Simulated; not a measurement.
# Dielectric response of Li2O (111) films, part 4 of 4

How well do thin antifluorite Li2O (111) films screen a perpendicular field?

Plane-wave DFT, r2SCAN, built-in PAW.

So far. Step 15 (Response with the atoms relaxed, 9 atoms, units 3): The induced dipole is that of a conductor 8.04 Å thick. Step 16 (Relaxation, 15 atoms, units 5): The gap is 3.54 eV, with the valence edge 4.19 eV and the conduction edge 0.65 eV under the upper vacuum level.

### Step 17. Single point, 15 atoms, units 5, field 0.05 V/Å

input.yaml

```yaml
crystal:
  lattice:
    - [3.2668333279, -2.9e-09, 0.0]
    - [-1.6334166614, 2.8291606533, 0.0]
    - [0.0, 0.0, 30.0031120965]
  atoms:
    - { symbol: Li, position: [0.6666666667, 0.3333333333, 0.3042248976] }
    - { symbol: O, position: [0.3333333333, 0.6666666667, 0.3246982259] }
    - { symbol: Li, position: [0.0, 0.0, 0.3467400088] }
    - { symbol: Li, position: [0.3333333333, 0.6666666667, 0.3906325168] }
    - { symbol: O, position: [0.0, 0.0, 0.412479561] }
    - { symbol: Li, position: [0.6666666667, 0.3333333333, 0.4343274102] }
    - { symbol: Li, position: [0.0, 0.0, 0.4781476458] }
    - { symbol: O, position: [0.6666666667, 0.3333333333, 0.5] }
    - { symbol: Li, position: [0.3333333333, 0.6666666667, 0.5218523544] }
    - { symbol: Li, position: [0.6666666667, 0.3333333333, 0.5656725898] }
    - { symbol: O, position: [0.3333333333, 0.6666666667, 0.5875204392] }
    - { symbol: Li, position: [0.0, 0.0, 0.6093674836] }
    - { symbol: Li, position: [0.3333333333, 0.6666666667, 0.6532599912] }
    - { symbol: O, position: [0.0, 0.0, 0.6753017737] }
    - { symbol: Li, position: [0.6666666667, 0.3333333333, 0.6957751019] }
kpoints:
  mp_grid: { grid: [12, 12, 1] }
hamiltonian:
  xc: r2scan
scf:
  occupations: { method: fixed }
  convergence: { dr2_threshold: 1.0e-10 }
efield:
  axis: 3
  dipole_correction: true
  ramp_position: 0.97
  ramp_width: 0.06
  amplitude: 0.05
output:
  write_potential: true
  write_density: true
  volumetric_format: npy
```

Started as:

```sh
$ dft run input.yaml --threads 4 --pin off --max-ram 12288MiB --backend cpu --events-out ev --progress --plain --runs-dir out
```

Numbers of over 12 decimals in the logs are rounded to 6 here.

Output:

```text
[...]
Crystal: 15 atoms, lattice volume = 277.301 Å³
Basis set: ecut = 500 eV, 6955 PW (Γ), exchange–correlation on 96×96×900 points (64 copies of the dense FFT grid, shifted against one another)
Bands: 45, of which v1, the nominal top of the filled ones, is band 30 counted from 1 (29 counted from 0)
Symmetry: 6 space group operations
k-points: 19 of 144 (time reversal used)
[...]
k-point 0: bands = [... 26 lower, -1.2885, -1.2885, -1.1572, -1.1572, 2.1472, 2.5248, 3.1131, 3.9155, ... 11 higher]
  k-point 1: bands = [... 26 lower, -1.3773, -1.3218, -1.2755, -1.1908, 2.2688, 2.6460, 3.2420, 4.0441, ... 11 higher]
  k-point 2: bands = [... 26 lower, -1.5735, -1.4211, -1.3751, -1.2840, 2.6289, 3.0036, 3.6267, 4.4262, ... 11 higher]
  k-point 18: bands = [... 26 lower, -2.1284, -2.1153, -1.9391, -1.7609, 6.7714, 6.9530, 7.0150, 7.0597, ... 11 higher]
[key lines of the parts left out:]
SCF converged after 13 iterations
Free energy (F): -4910.188522 eV
Fermi energy:    -1.157162 eV
Dipole field:    D = 0.015887 V/Å  (p = 0.024346 e·Å, saw-weighted, corrected)
```

It took 26 s on 4 threads of Arm Neoverse V1, shared host; peak memory 1.2 GiB.

The dipole is 0.0243 e·Å, and the gap on the mesh 3.304 eV.

### Step 18. Atoms held, 15 atoms, units 5, field -0.05 V/Å

Edit input.yaml of step 17 so:

```diff
@@ -33,3 +33,3 @@
   ramp_width: 0.06
-  amplitude: 0.05
+  amplitude: -0.05
 output:
```

Output:

```text
[...]
Crystal: 15 atoms, lattice volume = 277.301 Å³
Basis set: ecut = 500 eV, 6955 PW (Γ), exchange–correlation on 96×96×900 points (64 copies of the dense FFT grid, shifted against one another)
Bands: 45, of which v1, the nominal top of the filled ones, is band 30 counted from 1 (29 counted from 0)
Symmetry: 6 space group operations
k-points: 19 of 144 (time reversal used)
[...]
k-point 0: bands = [... 26 lower, -1.2885, -1.2885, -1.1572, -1.1572, 2.1472, 2.5248, 3.1131, 3.9155, ... 11 higher]
  k-point 1: bands = [... 26 lower, -1.3773, -1.3218, -1.2755, -1.1908, 2.2688, 2.6460, 3.2420, 4.0441, ... 11 higher]
  k-point 2: bands = [... 26 lower, -1.5735, -1.4211, -1.3751, -1.2840, 2.6289, 3.0036, 3.6267, 4.4262, ... 11 higher]
  k-point 18: bands = [... 26 lower, -2.1284, -2.1153, -1.9391, -1.7609, 6.7714, 6.9530, 7.0150, 7.0597, ... 11 higher]
[key lines of the parts left out:]
SCF converged after 13 iterations
Free energy (F): -4910.188522 eV
Fermi energy:    -1.157161 eV
Dipole field:    D = -0.015887 V/Å  (p = -0.024346 e·Å, saw-weighted, corrected)
```

It took 26 s on 4 threads; peak memory 1.2 GiB; 1.7 min of CPU time.

The dipole is -0.0243 e·Å, and the gap on the mesh 3.304 eV.

### Step 19. Response with the atoms held, 15 atoms, units 5

This step: plane-wave DFT, r2SCAN, built-in PAW; response to a field along the normal, atoms held.

Local field over the applied field, running mean. From the potentials at -0.05 and 0.05 V/Å; running mean over 2.667 Å, taken twice. Table of local field over applied field by z:

```
z (Å)  local field over applied field
    6                           0.956
    8                           0.621
   10                           0.320
   12                           0.355
   14                           0.366
   16                           0.366
   18                           0.355
   20                           0.320
   22                           0.620
   24                           0.956
```

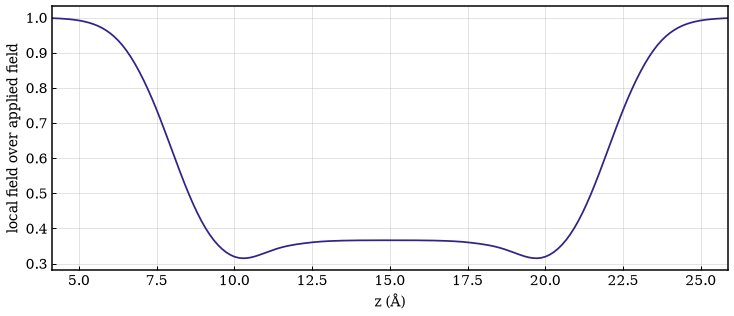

Local field over applied field against z.

The induced dipole is that of a conductor 9.53 Å thick.

### Step 20. Relaxing in the field, 15 atoms, units 5, field 0.05 V/Å

This step: plane-wave DFT, r2SCAN, built-in PAW.

The same pair of relaxations in the field for this thickness.

Edit input.yaml of step 18 so:

```diff
@@ -33,3 +33,6 @@
   ramp_width: 0.06
-  amplitude: -0.05
+  amplitude: 0.05
+relax:
+  f_tol: 0.0006
+  max_steps: 70
 output:
```

Output:

```text
[...]
Crystal: 15 atoms, lattice volume = 277.301 Å³
Basis set: ecut = 500 eV, 6955 PW (Γ), exchange–correlation on 96×96×900 points (64 copies of the dense FFT grid, shifted against one another)
Bands: 45, of which v1, the nominal top of the filled ones, is band 30 counted from 1 (29 counted from 0)
Symmetry: 6 space group operations
k-points: 19 of 144 (time reversal used)
[...]
- { symbol: O, position: [0.666667, 0.333333, 0.499944] }
    - { symbol: Li, position: [0.333333, 0.666667, 0.521871] }
    - { symbol: Li, position: [0.666667, 0.333333, 0.565692] }
    - { symbol: O, position: [0.333333, 0.666667, 0.587465] }
    - { symbol: Li, position: [0, 0, 0.609388] }
    - { symbol: Li, position: [0.333333, 0.666667, 0.653273] }
    - { symbol: O, position: [0, 0, 0.675249] }
    - { symbol: Li, position: [0.666667, 0.333333, 0.695838] }
[key lines of the parts left out:]
SCF converged after 4 iterations
Free energy (F): -4910.188713 eV
Fermi energy:    -1.197687 eV
Dipole field:    D = 0.020875 V/Å  (p = 0.031991 e·Å, saw-weighted, corrected)
```

Wall time 61 s (4 threads); peak memory 1.2 GiB.

The relaxation took 4 steps and lowered the energy by 1.9e-4 eV; the largest force on the free atoms ends at 1.9e-4 eV/Å.

The dipole is 0.0320 e·Å, and the gap on the mesh 3.421 eV.

### Step 21. Field on, atoms free, 15 atoms, units 5, field -0.05 V/Å

The opposite sign, again from the field-free geometry; the difference of the two cancels what relaxes without a field.

Edit input.yaml of step 20 so:

```diff
@@ -33,3 +33,3 @@
   ramp_width: 0.06
-  amplitude: 0.05
+  amplitude: -0.05
 relax:
```

Output:

```text
[...]
Crystal: 15 atoms, lattice volume = 277.301 Å³
Basis set: ecut = 500 eV, 6955 PW (Γ), exchange–correlation on 96×96×900 points (64 copies of the dense FFT grid, shifted against one another)
Bands: 45, of which v1, the nominal top of the filled ones, is band 30 counted from 1 (29 counted from 0)
Symmetry: 6 space group operations
k-points: 19 of 144 (time reversal used)
[...]
- { symbol: O, position: [0.666667, 0.333333, 0.500056] }
    - { symbol: Li, position: [0.333333, 0.666667, 0.521834] }
    - { symbol: Li, position: [0.666667, 0.333333, 0.565655] }
    - { symbol: O, position: [0.333333, 0.666667, 0.587576] }
    - { symbol: Li, position: [0, 0, 0.609347] }
    - { symbol: Li, position: [0.333333, 0.666667, 0.653243] }
    - { symbol: O, position: [0, 0, 0.675353] }
    - { symbol: Li, position: [0.666667, 0.333333, 0.695713] }
[key lines of the parts left out:]
SCF converged after 4 iterations
Free energy (F): -4910.188713 eV
Fermi energy:    -1.197687 eV
Dipole field:    D = -0.020875 V/Å  (p = -0.031991 e·Å, saw-weighted, corrected)
```

It took 59 s on 4 threads; peak memory 1.2 GiB.

The relaxation took 4 steps and lowered the energy by 1.9e-4 eV; the largest force on the free atoms ends at 1.9e-4 eV/Å.

The dipole is -0.0320 e·Å, and the gap on the mesh 3.421 eV.

### Step 22. Response with the atoms relaxed, 15 atoms, units 5

This step: plane-wave DFT, r2SCAN, built-in PAW; response to a field along the normal, atoms relaxed.

Local field over the applied field, running mean. From the potentials at -0.05 and 0.05 V/Å; running mean over 2.667 Å, taken twice. The local field over applied field by z:

| z (Å) | local field over applied field |
| --- | --- |
| 6 | 0.968 |
| 8 | 0.518 |
| 10 | 0.126 |
| 12 | 0.158 |
| 14 | 0.147 |
| 16 | 0.147 |
| 18 | 0.158 |
| 20 | 0.126 |
| 22 | 0.517 |
| 24 | 0.968 |

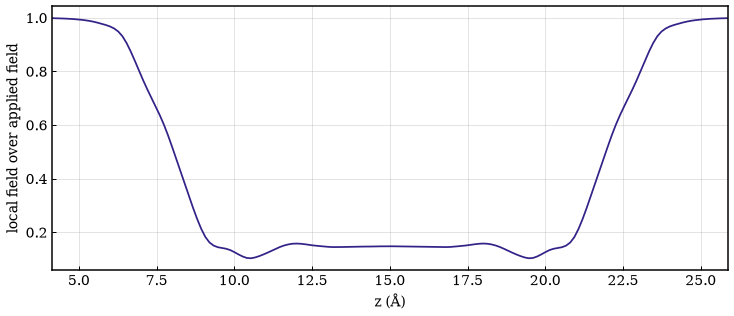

Local field over applied field, plotted against z.

The induced dipole is that of a conductor 12.53 Å thick.

### Step 23. Electronic ε from the series

This step: plane-wave DFT, r2SCAN, built-in PAW; permittivity from the thickness series, atoms held.

Each added layer adds t(1 − 1/ε) to the dipole term, so the slope against thickness gives ε without a choice of where the film ends.

Numbers from this step:

```yaml
slope: 0.6333
intercept_of_the_fit: 2.094 Å
eps_of_the_interior: 2.727
```

The equivalent conductor thickness by distance between the outer atoms:

```csv
distance between the outer atoms (Å),equivalent conductor thickness (Å)
3.87,4.54
6.50,6.21
11.75,9.53
```

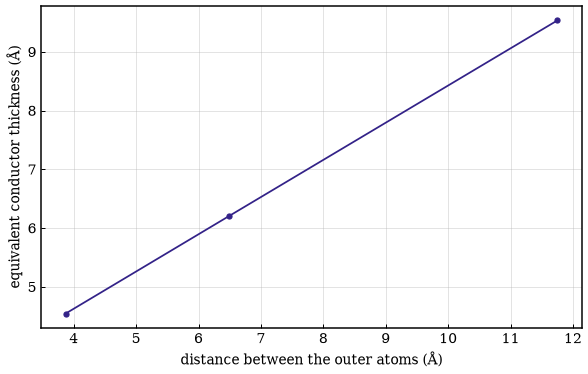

Equivalent conductor thickness, plotted against distance between the outer atoms.

By hand, from the thinnest and the thickest film: slope = (9.533 − 4.543) / (11.748 − 3.869) = 0.633, so ε = 1/(1 − 0.633) = 2.73.

### Step 24. Static ε from the series

This step: plane-wave DFT, r2SCAN, built-in PAW; permittivity from the thickness series, atoms relaxed.

The same fit for the relaxed films. The nearer its slope lies to 1, the more ε hangs on small errors.

This step gave:

| Quantity | Value |
| --- | --- |
| slope | 0.8535 |
| intercept of the fit | 2.499 Å |
| ε of the interior | 6.828 |

The equivalent conductor thickness by distance between the outer atoms:

```
distance between the outer atoms (Å)  equivalent conductor thickness (Å)
                                3.87                                5.80
                                6.50                                8.04
                               11.75                                12.5
```

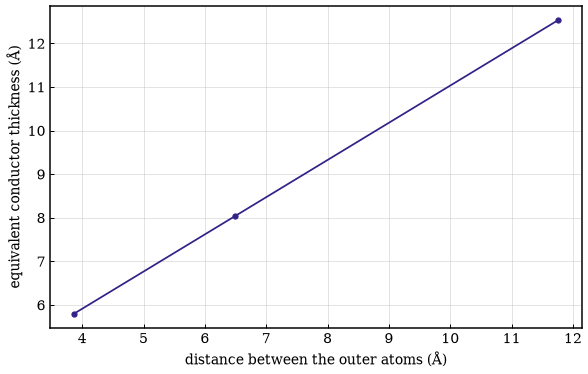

Equivalent conductor thickness against distance between the outer atoms.

By hand, from the thinnest and the thickest film: slope = (12.526 − 5.802) / (11.748 − 3.869) = 0.853, so ε = 1/(1 − 0.853) = 6.82. One nm of such a film has the capacitance of 3.9/6.82 = 0.57 nm of SiO₂ (its equivalent oxide thickness).

### Step 25. The same run with other settings

This step: plane-wave DFT, r2SCAN, built-in PAW, but for the change named below.

System of this step: Li2O (111), 2 units. The cell holds 6 atoms: 4 Li and 2 O. Cell: a = 3.267 Å, b = 3.267 Å, c = 22.001 Å, α = 90.0°, β = 90.0°, γ = 120.0°. It derives from Li2O (antifluorite Li2O). Vacuum lies along c.

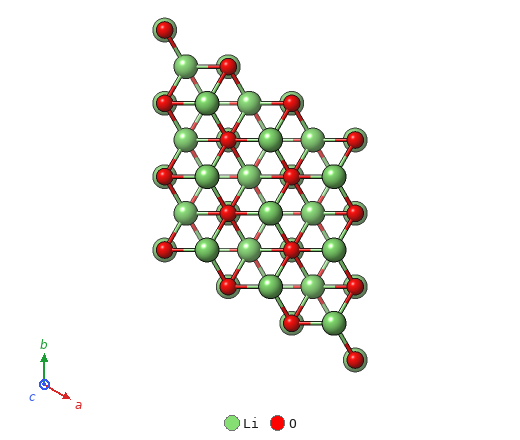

The cell of this step (lithium green, oxygen red). 3×3×1 cells are drawn. Some periodic images of atoms are drawn too.

An input spoilt on purpose, to show how the run answers: it repeats the earlier run at 0.05 V/Å, 2 units with magnetization.spin_polarized to [1, 2], and scf.max_iter set to 60.

input.yaml

```yaml
crystal:
  lattice:
    - [3.2668333279, -2.9e-09, 0.0]
    - [-1.6334166614, 2.8291606533, 0.0]
    - [0.0, 0.0, 22.0010373655]
  atoms:
    - { symbol: Li, position: [0.6666666667, 0.3333333333, 0.4120724282] }
    - { symbol: O, position: [0.3333333333, 0.6666666667, 0.4399728104] }
    - { symbol: Li, position: [0.0, 0.0, 0.4700201971] }
    - { symbol: Li, position: [0.3333333333, 0.6666666667, 0.5299798002] }
    - { symbol: O, position: [0.0, 0.0, 0.5600271911] }
    - { symbol: Li, position: [0.6666666667, 0.3333333333, 0.587927573] }
kpoints:
  mp_grid: { grid: [12, 12, 1] }
hamiltonian:
  xc: r2scan
scf:
  occupations: { method: fixed }
  convergence: { dr2_threshold: 1.0e-10 }
  max_iter: 60
efield:
  axis: 3
  dipole_correction: true
  ramp_position: 0.97
  ramp_width: 0.06
  amplitude: 0.05
output:
  write_potential: true
  write_density: true
  volumetric_format: npy
magnetization:
  spin_polarized: [1, 2]
```

Output:

```text
Error: YAML parse error: error: line 32 column 19: expected string scalar
  --> <input>:32:19
   |
30 |   volumetric_format: npy
31 | magnetization:
32 |   spin_polarized: [1, 2]
   |                   ^ expected string scalar
```

Run time: 0.02 s. Hardware: 4 threads; peak memory 0.022 GiB.

The program refused the input before any cycle.

The program's message: “Error: YAML parse error: error: line 32 column 19: expected string scalar”

The fault put into the input: a value of the wrong type.

### Step 26. Varying the input

This step: plane-wave DFT, r2SCAN, built-in PAW.

Another changed input: it repeats the earlier run at 0.05 V/Å, 2 units with scf.n_extra_bands to 1, accuracy to low, scf.occupations.method from fixed to gaussian and scf.occupations.width to 0.3.

Edit input.yaml of step 25 so:

```diff
@@ -17,5 +17,5 @@
 scf:
-  occupations: { method: fixed }
+  occupations: { method: gaussian, width: 0.3 }
   convergence: { dr2_threshold: 1.0e-10 }
-  max_iter: 60
+  n_extra_bands: 1
 efield:
@@ -30,3 +30,2 @@
   volumetric_format: npy
-magnetization:
-  spin_polarized: [1, 2]
+accuracy: low
```

Output:

```text
settings of this run that can trade accuracy for cost: accuracy: low. Do not mix this run's numbers with those of runs without the same settings; the input reference describes each key
[...]
Crystal: 6 atoms, lattice volume = 203.342 Å³
Basis set: ecut = 500 eV, 5079 PW (Γ), exchange–correlation on 72×72×486 points (27 copies of the dense FFT grid, shifted against one another)
Bands: 13, of which v1, the nominal top of the filled ones, is band 12 counted from 1 (11 counted from 0)
Symmetry: 6 space group operations
k-points: 19 of 144 (time reversal used)
[...]
SCF iter   1: F=—  HF=-1963.442001 eV  |F-HF|=—  |Δ(HF+E_count)|=         —  Δρ=4.16e-3  dr2=4.33e-2  dr2_τ=1.16e-1  ethr=1.77e-3  p=-0.000 e·Å  D=-1.98e-8 V/Å  ΔV_dip=0.00 eV  dr2_dipole=3.55e-4  V_vac-E_F(+/−)=3.26/2.26 eV  ⟨swp⟩=4.6  Hψ=1313  notcnv=0
[...]
SCF iter  10: F=-1963.606505 eV  HF=-1963.606505 eV  |F-HF|=2.25e-11  |Δ(HF+E_count)|=  2.77e-10  Δρ=2.51e-7  dr2=7.87e-11  dr2_τ=1.04e-11  ethr=1.00e-12  p=0.012 e·Å  D=1.03e-2 V/Å  ΔV_dip=-0.23 eV  dr2_dipole=1.52e-12  V_vac-E_F(+/−)=2.85/2.08 eV  ⟨swp⟩=2.2  Hψ=843  notcnv=0
SCF 1 converged in 10 iterations: F = -1963.606505 eV  dr2 = 7.87e-11
[...]
SCF converged after 10 iterations
Free energy (F): -1963.606505 eV
[...]
Internal energy: -1963.606505 eV  (E = F + TS)
E sigma→0 (E₀):  -1963.606505 eV
Fermi energy:    -0.852572 eV
Dipole field:    D = 0.010326 V/Å  (p = 0.011604 e·Å, saw-weighted, corrected)
Work function:   not extracted (applied field tilts the vacuum); planar V_es + V_field profile in the machine report
[...]
--- Band table (eV; the first three rows and the last of 19) ---
  k-point 0: bands = [... 8 lower, -2.8000, -2.8000, -2.5599, -2.5599, 0.8226]
  k-point 1: bands = [... 8 lower, -2.8974, -2.8683, -2.7057, -2.5965, 0.9524]
  k-point 2: bands = [... 8 lower, -3.0672, -3.0413, -2.9915, -2.7016, 1.3295]
  k-point 18: bands = [... 8 lower, -4.1718, -3.6647, -3.2363, -3.1951, 5.3688]
[...]
```

Elapsed: 4.9 s, on 4 threads; peak memory 0.57 GiB; 19 s of CPU time.

```
                     quantity  this run  earlier run  difference
dipole along the normal (e·Å)   0.01160      0.01160      9.1e-7
       gap on the k-mesh (eV)     3.383        3.382      5.6e-5
```

Nothing in the table moves by 0.01 in its unit (for the dipole 0.5 % and 5e-5 e·Å). The run took 10 SCF cycles against 11.

The change did no harm here.

### Step 27. Results

* electronic ε from the thickness series: 2.73
* static ε from the thickness series: 6.83
* local electronic ε, middle of 5 units: 2.73

In words: The films give an electronic ε of 2.73 and a static ε of 6.83. The slope of the series and the field inside the thickest film give 2.73 and 2.73, in agreement. Ions raise ε from 2.73 to 6.83. The in-plane lattice constants are held at typed bulk values. Semilocal functionals tend to overestimate the electronic ε a little.

[Logs are printed without paths, hosts, clocks, repeated set-up lines and the standing remarks that a program may print on its own settings, such as how far it seeks lower states.]

[Hosts, paths, dates, database ids (printed as entryN), source tags and the programs' standing remarks are cut or masked in the printed files.]

[Maps of the electrostatic potential energy from the program leave out the sawtooth potential of an applied field or a dipole correction, so their vacuum need not be flat; planar profiles and work functions include it.]
